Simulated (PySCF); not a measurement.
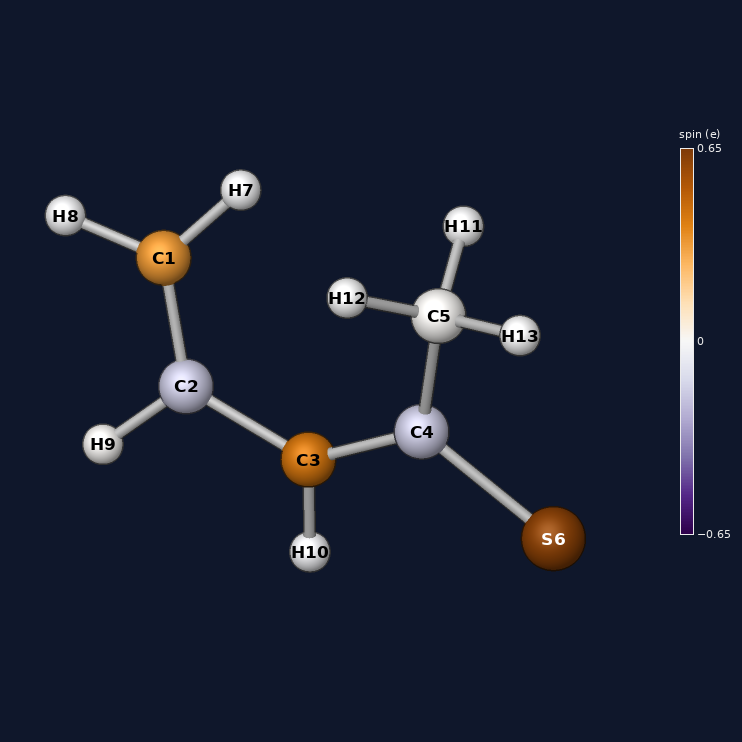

Atoms are coloured by their Mulliken spin populations. The species is neutral and a spin doublet. The computed structure is the end point of a GFN2-xTB optimisation. No frequency run is at hand to confirm it as a minimum. Properties computed with UKS B3LYP, pcH-1 on C H S, non-relativistic (PySCF 2.14.0).

### Which atom carries the largest spin population?

S6 (0.62 e).

### Which atom has the lowest spin population?

C2, C4 (−0.17 e); a negative value comes from spin polarisation.

Give the Mulliken spin populations atom by atom.

```
atom  value (e)
  C1       0.33
  C2      −0.17
  C3       0.43
  C4      −0.17
  C5       0.01
  S6       0.62
  H7      −0.01
  H8      −0.01
  H9       0.01
 H10      −0.02
 H11      −0.01
 H12       0.00
 H13       0.00
```

The run warned: orbitally degenerate or nearly so: second-order g, spin-orbit hyperfine and D do not apply.

Mulliken values depend strongly on the basis set.

Time and hardware: the PySCF run behind this (13 atoms in its input) needed 39 s of wall time on one thread of Arm Neoverse V2, with a peak memory of 0.9 GiB. The host was shared, so the time is rough.
